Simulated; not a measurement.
**Run report: Lu, geometry relaxation**

- system: Lu (2 atoms in the cell)
- method: DFT, PBE, PAW with the program's default frozen-core files, scalar-relativistic, no spin polarisation

The structure was built on a prototype by a generator; it need not be a known phase. It belongs to a series of runs on one base structure; here: cell relaxed at zero pressure. Figures and captions count atoms from 1; the log counts them from 0 in places.

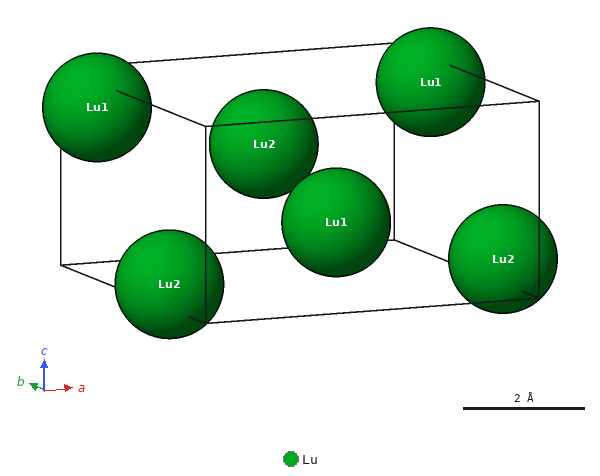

**Figure 1.** The starting structure (spheres-only view of the cell 2 times as large as that of the calculation, set on its symmetry axes, seen slightly off an axis; atoms are numbered from 1 in the order of the input). An atom can appear more than once, as a periodic image.

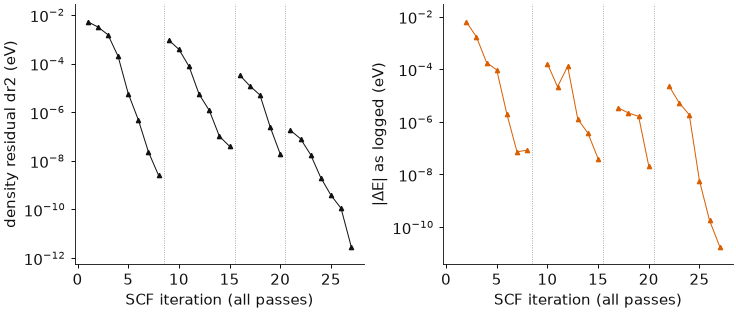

**Figure 2.** Convergence of the self-consistent field: density residual dr2 and size of the energy change against the SCF iteration. The dotted lines part the SCF passes of the relaxation: geometry steps, rejected trials and re-solves on a re-selected basis. The passes take 8, 7, 5 and 7 iterations.

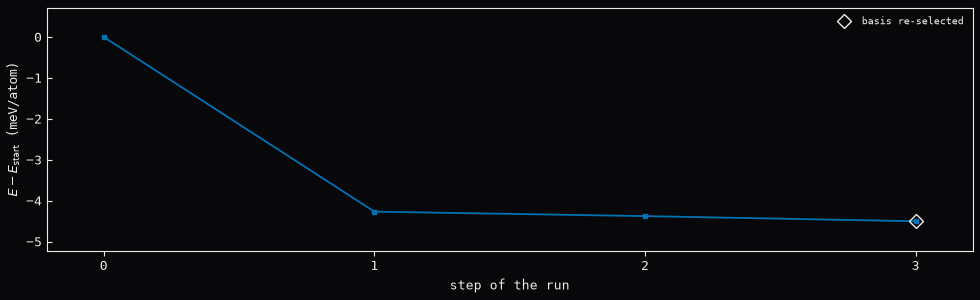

**Figure 3.** Progress of the relaxation, step by step (the first geometry is step 0 here and step 1 in the log).

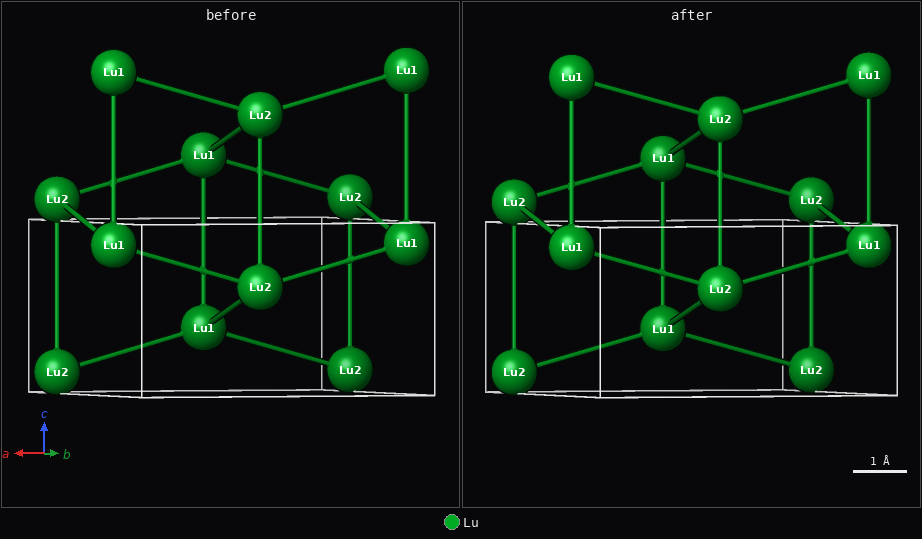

**Figure 4.** Before (left) and after (right) the relaxation, at one scale (ball-and-stick view of the cell 2 times as large as that of the calculation, set on its symmetry axes, repeated 1 × 1 × 2, seen at an oblique angle). The energy falls by 4.4 meV per atom in 2 geometry steps. All forces vanish by symmetry, so only the cell relaxes. Pressure: 0.35 GPa at the start and −0.01 GPa at the end. The atoms keep their places relative to the cell (all moves are under 0.005 Å). Cell: a = b 6.023 → 6.110 Å (+1.4 %), c 3.313 → 3.264 Å (−1.5 %). Volume +1.4 %. Among the contacts that change: Lu1–Lu1 3.313 → 3.264 Å, Lu1–Lu2 3.123 → 3.162 Å. The space group stays I4_1/amd (No. 141). A last SCF at the same geometry on a re-selected plane-wave basis shifts the energy by −0.1 meV per atom. (Atoms are counted from 1 in the order of the input.)

The input and output of the run follow.

**Input**
```yaml
crystal:
  lattice:
    - [-3.0116092261, 3.0116092261, 1.6563850744]
    - [3.0116092261, -3.0116092261, 1.6563850744]
    - [3.0116092261, 3.0116092261, -1.6563850744]
  atoms:
    - { symbol: Lu, position: [-0.375, -0.125, -0.25] }
    - { symbol: Lu, position: [0.375, 0.125, 0.25] }
kpoints:
  mp_grid: { grid: [15, 15, 15] }
scf:
  occupations: { method: fermi_dirac, width: 0.05 }
hamiltonian:
  xc: pbe
  pseudopotentials: { kind: paw }
output:
  forces: true
  stress: true
relax:
  f_tol: 0.005
  max_steps: 40
  cell: {}
```

Run as:
```bash
dft run input.yaml --threads 1 --pin off --max-ram 2048MiB --backend cpu --events-out ev --progress --plain --runs-dir out
```

**Log**
```
band count auto-derived: 31 (N_el = 50.0; filled up to band 25; 30 by the electrons, moments and atoms)
Engine: dft, x86_64-unknown-linux-gnu
Pseudopotentials: kind: paw
Pseudopotential: Lu, paw, valence charge 25, recommended cutoff 420 eV (normal), Lu.paw
Functional definition: PBE
  parameter kappa = 0.804
  parameter beta = 0.06672455060314922
  exchange = pbe_x(kappa = kappa, mu = beta*pi^2/3)
  correlation = pbe_c(beta = beta)
Crystal: 2 atoms, lattice volume = 60.092 Å³
Basis set: ecut = 420 eV, 1173 PW (Γ), exchange–correlation on 64×64×64 points (8 copies of the dense FFT grid, shifted against one another)
Bands: 31, of which v1, the nominal top of the filled ones, is band 25 counted from 1 (24 counted from 0)
Symmetry: 16 space group operations
Space group: I41/amd (ITA 141), of the structure as read, at distance tolerance 3.9e-5 Å
k-points: 288 of 3375
Non-local potential: Lu, projectors of the file, l = 0: 3, l = 1: 2, l = 2: 2, l = 3: 3
PAW form: soft (Blöchl's): semilocal exchange-correlation on the pseudo side does not see the compensation charge
PAW one-centre angular grid: Lu, 590 points (default); XC on 64 Gauss nodes
Initial density: superposition of atomic densities (neutral atoms: chi_scale 0, normalization atom), corrected by the library's trained network
Initial wavefunctions: pseudopotential atomic-orbital guess
Functional: x = pbe(κ = 0.804, μ = 0.2195149727645171), c = pbe(β = 0.06672455060314922)
SCF iter   1: F=—  HF=-29463.848102 eV  |F-HF|=—  |Δ(HF+E_count)|=         —  Δρ=3.27e-3  dr2=5.24e-3  ethr=1.77e-3  ⟨swp⟩=5.2  Hψ=39004  notcnv=0
preconditioner: auto → Kerker (q_TF=auto, 2.646 Å⁻¹)  [metal: Δε(μ)=0.006 eV  Ē_g=12.660 eV  σ=0.050 eV  W_gap=0.03  n_scr=16 (ndim 8)  ℏωp=32.5 eV  f_vac=0.000  D(μ)=2.87/eV (n_scr^D=16)]
SCF iter   2: F=—  HF=-29463.841734 eV  |F-HF|=—  |Δ(HF+E_count)|=   6.37e-3  Δρ=2.26e-3  dr2=3.20e-3  ethr=1.05e-5  ⟨swp⟩=3.1  Hψ=24343  notcnv=0  defer=7
SCF iter   3: F=—  HF=-29463.840051 eV  |F-HF|=—  |Δ(HF+E_count)|=   1.68e-3  Δρ=1.50e-3  dr2=1.53e-3  ethr=6.39e-6  ⟨swp⟩=3.0  Hψ=20189  notcnv=0  defer=8
SCF iter   4: F=—  HF=-29463.839873 eV  |F-HF|=—  |Δ(HF+E_count)|=   1.78e-4  Δρ=5.63e-4  dr2=1.98e-4  ethr=3.06e-6  ⟨swp⟩=2.1  Hψ=15775  notcnv=0  defer=9
SCF iter   5: F=—  HF=-29463.839779 eV  |F-HF|=—  |Δ(HF+E_count)|=   9.42e-5  Δρ=1.23e-4  dr2=5.83e-6  ethr=3.95e-7  ⟨swp⟩=2.4  Hψ=17760  notcnv=0  defer=8
SCF iter   6: F=—  HF=-29463.839777 eV  |F-HF|=—  |Δ(HF+E_count)|=   1.98e-6  Δρ=3.57e-5  dr2=4.77e-7  ethr=1.17e-8  ⟨swp⟩=2.3  Hψ=16734  notcnv=0  defer=8
SCF iter   7: F=—  HF=-29463.839777 eV  |F-HF|=—  |Δ(HF+E_count)|=   7.26e-8  Δρ=7.55e-6  dr2=2.28e-8  ethr=2.00e-10  ⟨swp⟩=7.3  Hψ=53398  notcnv=0
SCF iter   8: F=-29463.839777 eV  HF=-29463.839777 eV  |F-HF|=1.47e-8  |Δ(HF+E_count)|=   8.35e-8  Δρ=2.54e-6  dr2=2.47e-9  ethr=4.56e-11  ⟨swp⟩=6.0  Hψ=45037  notcnv=0
SCF 1 converged in 8 iterations: F = -29463.839777 eV  dr2 = 2.47e-9
  greatest PAW one-centre occupation: 0.998 electrons in one spin orbital (limit 2), on the Lu atom at site 1 (counted from 0), in its partial waves of l = 0
relax step   1: F+E_penalty+E_count = -29463.83977705 eV  Δ(F+E_penalty+E_count) = +0.000e0 eV  max|allowed force component| = 8.674e-18 eV/Å  Δτ_max = 0.0000 Å  P = +0.351 GPa  Ω = 60.092 Å³  (8 SCF iters, dr2 threshold 1.00e-7 eV, accepted)
Crystal: 2 atoms, lattice volume = 60.695 Å³
Basis set: ecut = 420 eV, 1157 PW (Γ), exchange–correlation on 64×64×64 points (8 copies of the dense FFT grid, shifted against one another)
Initial density: handed on by an earlier stage of this run
Initial wavefunctions: those handed on with the density
iter 1 solved again at ethr=1.80e-6 eV; its pass at ethr=3.10e-3 eV (dr2=8.99e-4 eV) is discarded
SCF iter   1: F=—  HF=-29463.848578 eV  |F-HF|=—  |Δ(HF+E_count)|=         —  Δρ=1.16e-3  dr2=9.13e-4  ethr=1.80e-6  ⟨swp⟩=4.0  Hψ=76819  notcnv=0
preconditioner: auto → Kerker (q_TF=auto, 2.642 Å⁻¹)  [metal: Δε(μ)=0.007 eV  Ē_g=12.683 eV  σ=0.050 eV  W_gap=0.04  n_scr=16 (ndim 8)  ℏωp=32.3 eV  f_vac=0.000  D(μ)=3.03/eV (n_scr^D=36)]
SCF iter   2: F=—  HF=-29463.848417 eV  |F-HF|=—  |Δ(HF+E_count)|=   1.61e-4  Δρ=7.03e-4  dr2=3.83e-4  ethr=1.80e-6  ⟨swp⟩=2.3  Hψ=13260  notcnv=0
SCF iter   3: F=—  HF=-29463.848439 eV  |F-HF|=—  |Δ(HF+E_count)|=   2.15e-5  Δρ=3.88e-4  dr2=7.62e-5  ethr=7.66e-7  ⟨swp⟩=3.0  Hψ=21812  notcnv=0
SCF iter   4: F=—  HF=-29463.848311 eV  |F-HF|=—  |Δ(HF+E_count)|=   1.28e-4  Δρ=1.13e-4  dr2=5.38e-6  ethr=1.52e-7  ⟨swp⟩=3.1  Hψ=22490  notcnv=0
SCF iter   5: F=—  HF=-29463.848312 eV  |F-HF|=—  |Δ(HF+E_count)|=   1.26e-6  Δρ=3.58e-5  dr2=1.17e-6  ethr=1.08e-8  ⟨swp⟩=2.2  Hψ=15951  notcnv=0
SCF iter   6: F=—  HF=-29463.848312 eV  |F-HF|=—  |Δ(HF+E_count)|=   3.71e-7  Δρ=1.49e-5  dr2=1.01e-7  ethr=4.00e-10  ⟨swp⟩=6.0  Hψ=59356  notcnv=0
SCF iter   7: F=-29463.848312 eV  HF=-29463.848312 eV  |F-HF|=1.73e-8  |Δ(HF+E_count)|=   3.98e-8  Δρ=9.02e-6  dr2=3.92e-8  ethr=2.03e-10  ⟨swp⟩=6.0  Hψ=45061  notcnv=0
SCF 2 converged in 7 iterations: F = -29463.848312 eV  dr2 = 3.92e-8
relax step   2: F+E_penalty+E_count = -29463.84831157 eV  Δ(F+E_penalty+E_count) = -8.535e-3 eV  max|allowed force component| = 0.000e0 eV/Å  Δτ_max = 0.0000 Å  P = +0.108 GPa  Ω = 60.695 Å³  energy of the carried Pulay correction = -1.534e-4 eV  (7 SCF iters, dr2 threshold 2.00e-7 eV, accepted)
Crystal: 2 atoms, lattice volume = 60.929 Å³
Basis set: ecut = 420 eV, 1181 PW (Γ), exchange–correlation on 64×64×64 points (8 copies of the dense FFT grid, shifted against one another)
iter 1 solved again at ethr=4.19e-7 eV; its pass at ethr=3.10e-3 eV (dr2=2.10e-4 eV) is discarded
SCF iter   1: F=—  HF=-29463.848538 eV  |F-HF|=—  |Δ(HF+E_count)|=         —  Δρ=2.43e-4  dr2=3.33e-5  ethr=4.19e-7  ⟨swp⟩=4.1  Hψ=67344  notcnv=0
preconditioner: auto → Kerker (q_TF=auto, 2.640 Å⁻¹)  [metal: Δε(μ)=0.001 eV  Ē_g=12.676 eV  σ=0.050 eV  W_gap=0.01  n_scr=16 (ndim 8)  ℏωp=32.3 eV  f_vac=0.000  D(μ)=3.06/eV (n_scr^D=36)]
SCF iter   2: F=—  HF=-29463.848535 eV  |F-HF|=—  |Δ(HF+E_count)|=   3.40e-6  Δρ=1.31e-4  dr2=1.20e-5  ethr=6.65e-8  ⟨swp⟩=2.6  Hψ=18579  notcnv=0
SCF iter   3: F=—  HF=-29463.848533 eV  |F-HF|=—  |Δ(HF+E_count)|=   2.16e-6  Δρ=8.73e-5  dr2=5.05e-6  ethr=2.40e-8  ⟨swp⟩=2.6  Hψ=17785  notcnv=0
SCF iter   4: F=—  HF=-29463.848531 eV  |F-HF|=—  |Δ(HF+E_count)|=   1.61e-6  Δρ=1.92e-5  dr2=2.48e-7  ethr=1.01e-8  ⟨swp⟩=2.6  Hψ=20130  notcnv=0
SCF iter   5: F=-29463.848531 eV  HF=-29463.848531 eV  |F-HF|=3.00e-8  |Δ(HF+E_count)|=   2.11e-8  Δρ=6.11e-6  dr2=1.89e-8  ethr=2.50e-10  ⟨swp⟩=7.3  Hψ=53191  notcnv=0
SCF 3 converged in 5 iterations: F = -29463.848531 eV  dr2 = 1.89e-8
relax step   3: F+E_penalty+E_count = -29463.84853125 eV  Δ(F+E_penalty+E_count) = -2.197e-4 eV  max|allowed force component| = 0.000e0 eV/Å  Δτ_max = 0.0000 Å  P = -0.010 GPa  Ω = 60.929 Å³  energy of the carried Pulay correction = -2.128e-4 eV  (5 SCF iters, dr2 threshold 1.25e-7 eV, accepted)
Initial wavefunctions: pseudopotential atomic-orbital guess (no wavefunctions were taken with the density)
iter 1 solved again at ethr=2.74e-7 eV; its pass at ethr=3.10e-3 eV (dr2=1.37e-4 eV) is discarded
SCF iter   1: F=—  HF=-29463.848751 eV  |F-HF|=—  |Δ(HF+E_count)|=         —  Δρ=1.05e-4  dr2=1.79e-7  ethr=2.74e-7  ⟨swp⟩=5.2  Hψ=75408  notcnv=0
preconditioner: auto → Kerker (q_TF=auto, 2.640 Å⁻¹)  [metal: Δε(μ)=0.002 eV  Ē_g=12.673 eV  σ=0.050 eV  W_gap=0.01  n_scr=16 (ndim 8)  ℏωp=32.3 eV  f_vac=0.000  D(μ)=3.06/eV (n_scr^D=36)]
SCF iter   2: F=—  HF=-29463.848774 eV  |F-HF|=—  |Δ(HF+E_count)|=   2.28e-5  Δρ=5.42e-5  dr2=8.02e-8  ethr=3.57e-10  ⟨swp⟩=3.7  Hψ=25229  notcnv=0
SCF iter   3: F=—  HF=-29463.848779 eV  |F-HF|=—  |Δ(HF+E_count)|=   5.33e-6  Δρ=2.78e-5  dr2=1.77e-8  ethr=1.60e-10  ⟨swp⟩=2.5  Hψ=19055  notcnv=0
SCF iter   4: F=—  HF=-29463.848781 eV  |F-HF|=—  |Δ(HF+E_count)|=   1.84e-6  Δρ=3.16e-6  dr2=2.00e-9  ethr=3.53e-11  ⟨swp⟩=2.9  Hψ=21723  notcnv=0
SCF iter   5: F=—  HF=-29463.848781 eV  |F-HF|=—  |Δ(HF+E_count)|=   5.86e-9  Δρ=1.09e-6  dr2=3.84e-10  ethr=3.99e-12  ⟨swp⟩=3.3  Hψ=21958  notcnv=0
SCF iter   6: F=—  HF=-29463.848781 eV  |F-HF|=—  |Δ(HF+E_count)|=  1.78e-10  Δρ=5.38e-7  dr2=1.10e-10  ethr=1.00e-12  ⟨swp⟩=2.0  Hψ=13550  notcnv=0
SCF iter   7: F=-29463.848781 eV  HF=-29463.848781 eV  |F-HF|=0.00e0  |Δ(HF+E_count)|=  1.82e-11  Δρ=8.62e-8  dr2=2.95e-12  ethr=1.00e-12  ⟨swp⟩=7.5  Hψ=67727  notcnv=0
SCF 4 converged in 7 iterations: F = -29463.848781 eV  dr2 = 2.95e-12
relax step   4: F+E_penalty+E_count = -29463.84878112 eV  Δ(F+E_penalty+E_count) = -2.499e-4 eV  max|allowed force component| = 8.674e-19 eV/Å  Δτ_max = 0.0000 Å  P = -0.007 GPa  Ω = 60.929 Å³  stress off target by 1.53e-2 GPa  SCF on the basis re-selected at this cell (its energy is not comparable with the rows above)  (7 SCF iters)
basis re-selected at this cell: Δ(F+E_penalty+E_count) = -2.499e-4 eV, ΔP = +0.003 GPa vs the last step (what re-selecting the basis moved, of the pressure what is left beyond the Pulay correction that the steps carried, after the strain that the cell walked since its last selection, with what the two solves' SCF thresholds leave and, on support functions, any second-order correction that the steps lacked; it is no measure of the basis error at this ecutwfc). This SCF's stress stands 1.53e-2 GPa from its target on what of the cell is left free (relax.cell.stress_tol is 5.00e-2 GPa) and its largest allowed force component is 8.67e-19 eV/Å (relax.f_tol is 5.00e-3 eV/Å): within both
SCF converged after 7 iterations
Free energy (F): -29463.848781 eV
Harris-Foulkes:  -29463.848781 eV  (|F-HF|=0.00e0)
Internal energy: -29463.823333 eV  (E = F + TS)
E sigma→0 (E₀):  -29463.836057 eV
Entropy (-TS):   -0.025448 eV (-12.724 meV/atom)
Fermi energy:    12.985051 eV
--- Per-component energies (eV) ---
  E_band       = -58.822645
  E_kinetic    = 834.137260
  E_local      = -13828.791268  (includes V_loc(G=0)·N_el)
  E_nonlocal   = 1154.336702
  E_hartree    = 5796.064372
  E_xc         = -434.743779
  E_vxc        = -514.405468  (∫ρ·V_xc dr)
  E_paw        = -14749.082848  (= ΣΔE_a)
  E_vpaw       = 703.771376  (= ΣTr[D̂ρ^β])
  E_aug_tail   = 0.000072  (compensation charges beyond the density's cutoff)
  E_ewald      = -8235.743843
  E_smearing   = -0.025448  (= −TS)
  E_closure    = -0.000000  (closes the sum)
  Σ components = -29463.848781   (vs F -29463.848781, Δ=0.00e0)
--- Forces (eV/Å), atoms counted from 1 ---
  atom   1  Lu     0.00000000    -0.00000000     0.00000000
  atom   2  Lu    -0.00000000     0.00000000     0.00000000
  max |Σ_I F_I| component: 1.73e-18 eV/Å
--- Stress (GPa, compression-positive) ---
       -0.002312       0.000000      -0.000000
        0.000000      -0.002312       0.000000
       -0.000000      -0.000000      -0.015254
  P = ⅓ Tr σ = -0.0066 GPa (-0.066 kbar)
--- Relaxed structure (3 steps of the walk, 3 accepted, 1 SCFs on fresh bases) ---
  F+E_penalty+E_count = -29463.84878112 eV   max|allowed force component| = 8.674e-19 eV/Å   (the final SCF, on the basis selected at the relaxed cell)
  cell:  # Å, volume = 60.9290 Å³
    - [-3.0550243757869433, 3.0550243757869433, 1.6320536643028218]
    - [3.0550243757869433, -3.0550243757869433, 1.6320536643028218]
    - [3.0550243757869433, 3.0550243757869433, -1.6320536643028218]
  atoms:
    - { symbol: Lu, position: [-0.375, -0.12499999999999999, -0.24999999999999997] }
    - { symbol: Lu, position: [0.375, 0.12499999999999999, 0.24999999999999997] }
```

**Trajectory as extended XYZ (Å, eV, eV/Å), 4 frames, from step=1 to step=4**
```
2
Lattice="-3.0116 3.0116 1.6564 3.0116 -3.0116 1.6564 3.0116 3.0116 -1.6564" Properties=species:S:1:pos:R:3:forces:R:3 step=1 energy=-29463.83978 pressure_GPa=0.35
Lu    0.0000   -1.5058   -0.4141    0.0000   0.0000   0.0000
Lu    0.0000    1.5058    0.4141    0.0000   0.0000   0.0000
2
Lattice="-3.0464 3.0464 1.6350 3.0464 -3.0464 1.6350 3.0464 3.0464 -1.6350" Properties=species:S:1:pos:R:3:forces:R:3 step=2 energy=-29463.84831 pressure_GPa=0.11
Lu    0.0000   -1.5232   -0.4088    0.0000   0.0000   0.0000
Lu    0.0000    1.5232    0.4088    0.0000   0.0000   0.0000
2
Lattice="-3.0550 3.0550 1.6321 3.0550 -3.0550 1.6321 3.0550 3.0550 -1.6321" Properties=species:S:1:pos:R:3:forces:R:3 step=3 energy=-29463.84853 pressure_GPa=-0.01
Lu    0.0000   -1.5275   -0.4080    0.0000   0.0000   0.0000
Lu    0.0000    1.5275    0.4080    0.0000   0.0000   0.0000
2
Lattice="-3.0550 3.0550 1.6321 3.0550 -3.0550 1.6321 3.0550 3.0550 -1.6321" Properties=species:S:1:pos:R:3:forces:R:3 step=4 energy=-29463.84878 pressure_GPa=-0.01
Lu    0.0000   -1.5275   -0.4080    0.0000   0.0000   0.0000
Lu    0.0000    1.5275    0.4080    0.0000   0.0000   0.0000
```

**Summary**

```csv
quantity,value
outcome,converged
space group (tolerance 0.01 Å),I4₁/amd (141)
electrons treated,50
free energy,−29463.8488 eV
Fermi energy,12.985 eV
pressure,−0.01 GPa
final volume,60.93 Å³
largest force (length of the vector) at the end,under 0.001 eV/Å
final cell,"a = 4.618 Å, b = 4.618 Å, c = 4.618 Å, α = 97.17°, β = 97.17°, γ = 138.61°"
hardware,"1 thread of Intel Xeon (Granite Rapids), 32 GiB of memory available, shared host"
wall time,59 s
peak memory,0.72 GiB
```
